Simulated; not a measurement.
Input file:

```
basis:
  gaussian:
    orbitals: def2-TZVPD
crystal:
  periodic: [false, false, false]
  atoms:
    - {symbol: C, position_ang: [1.112141, 2.466509, 1.600503]}
    - {symbol: C, position_ang: [1.022315, 2.251134, 0.345384]}
    - {symbol: Ge, position_ang: [1.178724, 2.706326, -1.431315]}
    - {symbol: O, position_ang: [1.170832, 2.599648, 2.795325]}
    - {symbol: H, position_ang: [0.653444, 1.311764, -2.094364]}
total_charge: -1
magnetization:
  spin_polarized: false
  initial_magnetization: 0
hamiltonian:
  xc: {name: PBE0}
output: {forces: true, orbitals: {seedname: orbitals}}
```

Command:

```sh
dft run input.yaml --threads 2 --pin off --max-ram 4350MiB --events-out events.jsonl --progress --plain --runs-dir runs
```

Geometry: PBE0-D3(BJ)/def2-SVPD.

Computed with an electronic-structure code, isolated molecule in a Gaussian basis; Kohn-Sham density functional theory, functional PBE0.

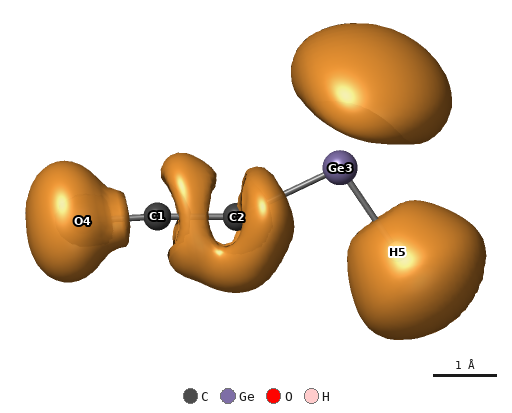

C2HGeO (SMILES O=C=[C]=[GeH-]) (charge −1). Isosurface of the ELF at 0.75 (orange), seen across its widest extent. Core shells and regions of very low density are left out.

### What do the ELF domains correspond to?

At this value the surface marks out one region around a hydrogen nucleus, one region on C in which the atom's valence shell and bonds are merged, one region on O in which the atom's valence shell and bonds are merged and one lobe on Ge, pointing away from the bonds (lone pairs).

Values along some short contacts:
C–O (1.20 Å): the ELF peaks at about 0.85 between the atoms; a short, multiple covalent bond. C–C (1.28 Å): the ELF peaks at about 0.90 between the atoms: a short, multiple covalent bond.

Cost: the run behind this (5 atoms in its input) took 4.2 s of wall time on 2 threads of Arm Neoverse V1. The host was shared, and the program was a development build.
